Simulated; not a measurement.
## Single-point calculation, with input and output: Si48C48N (charge +1) (part 1 of 2)

The run: single-point calculation of Si48C48N (defect cell, 97 atoms in the cell, total charge +1). Method and program: DFT, r2SCAN, PAW, plane waves.

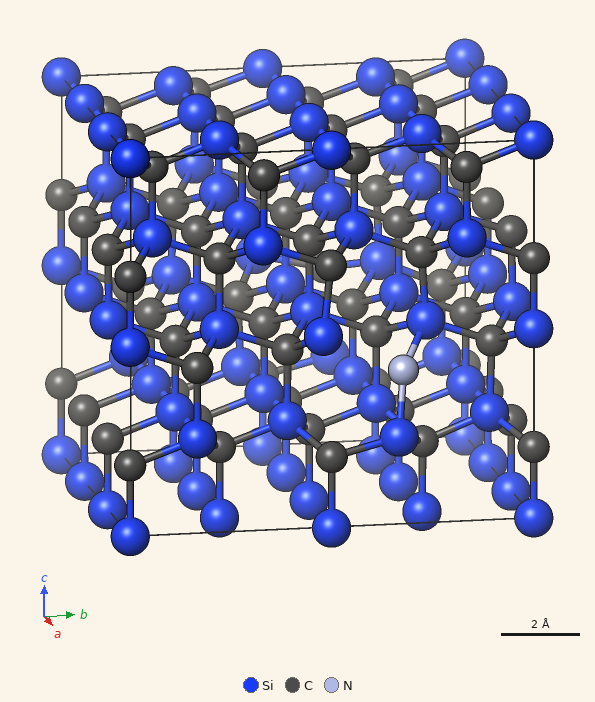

**Figure 1.** The structure (ball-and-stick view of the cell of the calculation, seen slightly off an axis). An atom can appear more than once, as a periodic image. Near neighbours in the periodic cell (some may lie outside the picture): Si has 4 C at 1.83 to 1.93 Å; Si has 3 C at 1.82 to 1.89 Å and 1 N at 1.74 to 1.77 Å; C has 4 Si at 1.82 to 1.93 Å; C has 1 N at 1.32 Å and 2 Si at 1.83 Å; N has 1 C at 1.32 Å and 2 Si at 1.74 to 1.77 Å.

Summary:

```json
{"quantity": "outcome", "value": "converged"}
{"quantity": "electrons treated", "value": "388"}
{"quantity": "free energy", "value": "−43175.1270 eV"}
{"quantity": "Fermi energy", "value": "10.216 eV"}
{"quantity": "largest force (length of the vector)", "value": "0.264 eV/Å"}
{"quantity": "hardware", "value": "1 × NVIDIA H100 80GB HBM3, 4 threads of AMD EPYC, 45 GiB of memory available, shared host"}
{"quantity": "wall time", "value": "6.4 s (CPU time 15 s)"}
{"quantity": "peak memory", "value": "2.8 GiB"}
```

Remarks:

The cell is charged and computed with a neutralising background, so its energy and pressure depend on the cell and aren't those of a real crystal. The k-point mesh is coarse for a cell of this size, so the results may not be converged.

The input:
```yaml
crystal:
  lattice:
    - [9.234204, 0.000000, 0.000000]
    - [0.000000, 10.662740, 0.000000]
    - [0.000000, 0.000000, 10.075947]
  atoms:
    - { symbol: Si, position: [0.997037, 0.999646, 0.499502] }
    - { symbol: Si, position: [0.332647, 0.998958, 0.500085] }
    - { symbol: Si, position: [0.169527, 0.242857, 0.499827] }
    - { symbol: Si, position: [0.011844, 0.475859, 0.508154] }
    - { symbol: Si, position: [0.661202, 0.004906, 0.498749] }
    - { symbol: Si, position: [0.499496, 0.250603, 0.499404] }
    - { symbol: Si, position: [0.336585, 0.497133, 0.499629] }
    - { symbol: Si, position: [0.184933, 0.755890, 0.516240] }
    - { symbol: Si, position: [0.832768, 0.248573, 0.499217] }
    - { symbol: Si, position: [0.669104, 0.500438, 0.498969] }
    - { symbol: Si, position: [0.497011, 0.750836, 0.499285] }
    - { symbol: Si, position: [0.812406, 0.763823, 0.493850] }
    - { symbol: Si, position: [0.998389, 0.166169, 0.249119] }
    - { symbol: Si, position: [0.331726, 0.165721, 0.249563] }
    - { symbol: Si, position: [0.166761, 0.415052, 0.248346] }
    - { symbol: Si, position: [0.985097, 0.668322, 0.226256] }
    - { symbol: Si, position: [0.664124, 0.167422, 0.248410] }
    - { symbol: Si, position: [0.499391, 0.416384, 0.249089] }
    - { symbol: Si, position: [0.328559, 0.666086, 0.248045] }
    - { symbol: Si, position: [0.162581, 0.914680, 0.250201] }
    - { symbol: Si, position: [0.833103, 0.416821, 0.249437] }
    - { symbol: Si, position: [0.661308, 0.666847, 0.245980] }
    - { symbol: Si, position: [0.496648, 0.916656, 0.248573] }
    - { symbol: Si, position: [0.828432, 0.919034, 0.245737] }
    - { symbol: Si, position: [0.165984, 0.082027, 0.750189] }
    - { symbol: Si, position: [0.999717, 0.328734, 0.752388] }
    - { symbol: Si, position: [0.498566, 0.084052, 0.749795] }
    - { symbol: Si, position: [0.332848, 0.332431, 0.749876] }
    - { symbol: Si, position: [0.169083, 0.581991, 0.752545] }
    - { symbol: Si, position: [0.000358, 0.834134, 0.748725] }
    - { symbol: Si, position: [0.831804, 0.082846, 0.749400] }
    - { symbol: Si, position: [0.666190, 0.332989, 0.749283] }
    - { symbol: Si, position: [0.500393, 0.582899, 0.749295] }
    - { symbol: Si, position: [0.336980, 0.835376, 0.755247] }
    - { symbol: Si, position: [0.833510, 0.582068, 0.746517] }
    - { symbol: Si, position: [0.665436, 0.834115, 0.745800] }
    - { symbol: Si, position: [0.997973, 0.999583, 0.999027] }
    - { symbol: Si, position: [0.331501, 0.000354, 0.000981] }
    - { symbol: Si, position: [0.165880, 0.248627, 0.999765] }
    - { symbol: Si, position: [0.999258, 0.498308, 0.996896] }
    - { symbol: Si, position: [0.663778, 0.000402, 0.997610] }
    - { symbol: Si, position: [0.498473, 0.250130, 0.999241] }
    - { symbol: Si, position: [0.332989, 0.499250, 0.999842] }
    - { symbol: Si, position: [0.164925, 0.749990, 0.997831] }
    - { symbol: Si, position: [0.831371, 0.249152, 0.999979] }
    - { symbol: Si, position: [0.666219, 0.499705, 0.998322] }
    - { symbol: Si, position: [0.498498, 0.749746, 0.998920] }
    - { symbol: Si, position: [0.828074, 0.751595, 0.991666] }
    - { symbol: C, position: [0.997568, 0.999473, 0.186765] }
    - { symbol: C, position: [0.329405, 0.999139, 0.188035] }
    - { symbol: C, position: [0.165212, 0.248909, 0.186613] }
    - { symbol: C, position: [0.999177, 0.498862, 0.185015] }
    - { symbol: C, position: [0.662111, 0.001121, 0.184910] }
    - { symbol: C, position: [0.497676, 0.250144, 0.186525] }
    - { symbol: C, position: [0.332450, 0.499578, 0.187274] }
    - { symbol: C, position: [0.160313, 0.748531, 0.186174] }
    - { symbol: C, position: [0.831721, 0.249940, 0.187270] }
    - { symbol: C, position: [0.666167, 0.499800, 0.186410] }
    - { symbol: C, position: [0.495034, 0.750047, 0.185807] }
    - { symbol: C, position: [0.821506, 0.754487, 0.175726] }
    - { symbol: C, position: [0.998595, 0.999743, 0.686336] }
    - { symbol: C, position: [0.332868, 0.999530, 0.687450] }
    - { symbol: C, position: [0.166605, 0.248023, 0.687208] }
    - { symbol: C, position: [0.002134, 0.496087, 0.692460] }
    - { symbol: C, position: [0.664811, 0.000884, 0.685579] }
    - { symbol: C, position: [0.499410, 0.250186, 0.686626] }
    - { symbol: C, position: [0.333763, 0.499219, 0.686651] }
    - { symbol: C, position: [0.171891, 0.751392, 0.698211] }
    - { symbol: C, position: [0.832571, 0.249165, 0.686618] }
    - { symbol: C, position: [0.666876, 0.499743, 0.685692] }
    - { symbol: C, position: [0.499186, 0.749634, 0.686173] }
    - { symbol: C, position: [0.835716, 0.749217, 0.679450] }
    - { symbol: C, position: [0.999815, 0.165336, 0.437219] }
    - { symbol: C, position: [0.335165, 0.163343, 0.437443] }
    - { symbol: C, position: [0.176175, 0.406204, 0.436162] }
    - { symbol: C, position: [0.043932, 0.642128, 0.473591] }
    - { symbol: C, position: [0.664666, 0.169205, 0.436301] }
    - { symbol: C, position: [0.502851, 0.416670, 0.436946] }
    - { symbol: C, position: [0.334129, 0.664072, 0.436432] }
    - { symbol: C, position: [0.163667, 0.914024, 0.439434] }
    - { symbol: C, position: [0.837276, 0.416801, 0.438089] }
    - { symbol: C, position: [0.658986, 0.667135, 0.435114] }
    - { symbol: C, position: [0.497690, 0.916290, 0.436893] }
    - { symbol: C, position: [0.826020, 0.924996, 0.434504] }
    - { symbol: C, position: [0.164919, 0.082263, 0.937655] }
    - { symbol: C, position: [0.998802, 0.331133, 0.938671] }
    - { symbol: C, position: [0.497439, 0.083791, 0.937311] }
    - { symbol: C, position: [0.331796, 0.333011, 0.937544] }
    - { symbol: C, position: [0.166476, 0.582462, 0.938749] }
    - { symbol: C, position: [0.997579, 0.833152, 0.935716] }
    - { symbol: C, position: [0.831374, 0.082858, 0.937223] }
    - { symbol: C, position: [0.665604, 0.333114, 0.937181] }
    - { symbol: C, position: [0.499222, 0.583034, 0.937190] }
    - { symbol: C, position: [0.332832, 0.834021, 0.940776] }
    - { symbol: C, position: [0.832739, 0.583452, 0.934547] }
    - { symbol: C, position: [0.662828, 0.834283, 0.932200] }
    - { symbol: N, position: [0.942202, 0.686147, 0.393573] }
  symmetry: { detect: false }
kpoints:
  mp_grid: { grid: [1, 1, 1], shift: [0.25, 0.25, 0.25] }
hamiltonian:
  xc: r2scan
total_charge: 1
scf:
  occupations: { method: fermi_dirac, width: 0.01 }
output:
  forces: true
  eigenvalues: true
  populations: true
  charged_corrections: { epsilon: 9.7 }
  eigenstates: { kpoints: [[0.25, 0.25, 0.25]], e_range: [-6.0, 6.0], localisation: true }
  write_density: true
  write_potential: true
  elf: true
  volumetric_format: npy
```

Launched with:
```bash
dft run in.yaml --threads 4 --pin off --max-ram 42750MiB --runs-dir r --events-out ev --progress --plain --backend cuda --devices 0, --max-vram 37GiB
```

The program's output:
```
Pseudopotentials: kind: paw
Functional definition: r2SCAN
  parameter k0 = 0.174
  parameter k1 = 0.065
  parameter a1 = 4.9479
  exchange = r2scan_x(k0 = k0, k1 = k1, a1 = a1)
  correlation = r2scan_c
Crystal: 97 atoms, lattice volume = 992.097 Å³
Basis set: ecut = 500 eV, 25207 PW (Γ), exchange–correlation on 288×320×300 points (64 copies of the dense FFT grid, shifted against one another)
Bands: 291, of which v1, the nominal top of the filled ones, is band 194 counted from 1 (193 counted from 0)
Symmetry: 1 space group operations
k-points: 1
Non-local potential: Si, projectors of the file, l = 0: 2, l = 1: 2, l = 2: 2
Non-local potential: C, projectors of the file, l = 0: 2, l = 1: 2, l = 2: 1
Non-local potential: N, projectors of the file, l = 0: 2, l = 1: 2, l = 2: 1
PAW form: soft (Blöchl's): semilocal exchange-correlation on the pseudo side does not see the compensation charge
PAW frozen core: Si, regenerated for the run's functional (the file was generated under x = pbe(κ = 0.804, μ = 0.2195149727645171), c = pbe(β = 0.06672455060314922))
PAW frozen core: C, regenerated for the run's functional (the file was generated under x = pbe(κ = 0.804, μ = 0.2195149727645171), c = pbe(β = 0.06672455060314922))
PAW frozen core: N, regenerated for the run's functional (the file was generated under x = pbe(κ = 0.804, μ = 0.2195149727645171), c = pbe(β = 0.06672455060314922))
PAW one-centre angular grid: Si, 302 points (default); XC on 160 Gauss nodes
PAW one-centre angular grid: C, 302 points (default); XC on 239 of its mesh's 2573 points in the sphere
PAW one-centre angular grid: N, 302 points (default); XC on 160 Gauss nodes
Initial density: superposition of atomic densities (neutral atoms scaled as one to the charged cell's electrons: chi_scale 0, normalization atom), corrected by the library's trained network
Initial wavefunctions: pseudopotential atomic-orbital guess
Functional: x = r2scan, c = r2scan; τ floored in thin density (d = 2e-4 eV/Å³)
SCF iter   1: F=—  HF=-43173.272487 eV  |F-HF|=—  |Δ(HF+E_count)|=         —  Δρ=1.10e-2  dr2=1.62e0  dr2_τ=9.74e0  ethr=1.77e-3  ⟨swp⟩=6.0  Hψ=1342  notcnv=0  defer=49
preconditioner: auto → Resta (q_TF=auto, 2.333 Å⁻¹)  ε∞=4.3  [insulator: Δε(μ)=1.267 eV  Ē_g=12.817 eV  σ=0.010 eV  W_gap=1.00  n_scr=218 (ndim 8)  ℏωp=23.2 eV  f_vac=0.000  D(μ)=0.00/eV (n_scr^D=0)  ε∞_Penn≈4.3]
SCF iter   2: F=—  HF=-43175.154637 eV  |F-HF|=—  |Δ(HF+E_count)|=    1.88e0  Δρ=6.15e-3  dr2=2.80e-1  dr2_τ=2.41e-2  ethr=4.18e-4  ⟨swp⟩=3.0  Hψ=535  notcnv=0  defer=92
SCF iter   3: F=—  HF=-43175.128670 eV  |F-HF|=—  |Δ(HF+E_count)|=   2.60e-2  Δρ=2.12e-3  dr2=3.22e-2  dr2_τ=3.41e-3  ethr=7.23e-5  ⟨swp⟩=2.0  Hψ=398  notcnv=0  defer=92
SCF iter   4: F=—  HF=-43175.125358 eV  |F-HF|=—  |Δ(HF+E_count)|=   3.31e-3  Δρ=4.78e-4  dr2=2.11e-3  dr2_τ=5.24e-4  ethr=8.29e-6  ⟨swp⟩=3.0  Hψ=399  notcnv=0  defer=92
SCF iter   5: F=—  HF=-43175.127827 eV  |F-HF|=—  |Δ(HF+E_count)|=   2.47e-3  Δρ=1.47e-4  dr2=1.96e-4  dr2_τ=2.01e-5  ethr=5.45e-7  ⟨swp⟩=2.0  Hψ=394  notcnv=0  defer=92
SCF iter   6: F=—  HF=-43175.127906 eV  |F-HF|=—  |Δ(HF+E_count)|=   7.95e-5  Δρ=4.43e-5  dr2=1.74e-5  dr2_τ=2.05e-6  ethr=5.04e-8  ⟨swp⟩=2.0  Hψ=393  notcnv=0  defer=92
SCF iter   7: F=—  HF=-43175.126981 eV  |F-HF|=—  |Δ(HF+E_count)|=   9.25e-4  Δρ=9.53e-6  dr2=7.53e-7  dr2_τ=7.21e-8  ethr=4.49e-9  ⟨swp⟩=2.0  Hψ=485  notcnv=0  defer=92
SCF iter   8: F=-43175.126981 eV  HF=-43175.126981 eV  |F-HF|=3.09e-8  |Δ(HF+E_count)|=   2.07e-7  Δρ=2.53e-6  dr2=6.93e-8  dr2_τ=1.07e-8  ethr=2.58e-11  ⟨swp⟩=20.0  Hψ=2889  notcnv=0
SCF 1 converged in 8 iterations: F = -43175.126981 eV  dr2 = 6.93e-8
  greatest PAW one-centre occupation: 0.815 electrons in one spin orbital (limit 2), on the N atom at site 96 (counted from 0), in its partial waves of l = 0
NSCF: frozen V_eff on 1 k-points
SCF converged after 8 iterations
Free energy (F): -43175.126981 eV
Harris-Foulkes:  -43175.126981 eV  (|F-HF|=3.09e-8)
Internal energy: -43175.126981 eV  (E = F + TS)
E sigma→0 (E₀):  -43175.126981 eV
Fermi energy:    10.216386 eV
--- Per-component energies (eV) ---
  E_band       = 1238.622750
  E_kinetic    = 6666.000902
  E_local      = -5273.962066  (includes V_loc(G=0)·N_el)
  E_nonlocal   = 2465.640827
  E_hartree    = 1670.447409
  E_xc         = -4919.965593
  E_vxc        = -5772.731319  (∫ρ·V_xc dr)
  E_paw        = -29903.649953  (= ΣΔE_a)
  E_vpaw       = -459.369716  (= ΣTr[D̂ρ^β])
  E_aug_tail   = 0.000415  (compensation charges beyond the density's cutoff)
  E_vtau       = 272.149648  (kinetic-family band-sum trace: ∫τ·v_τ [+ j·A + Jᵃ·Aᵃ] dr)
  E_ewald      = -13874.751436
  E_core_change = -4.887487  (= ΣΔE_core)
  E_smearing   = -0.000000  (= −TS)
  E_closure    = -0.000000  (closes the sum)
  E_deformation_potential = 18.203490  (in the stress; not in F)
  Σ components = -43175.126981   (vs F -43175.126981, Δ=0.00e0)
```
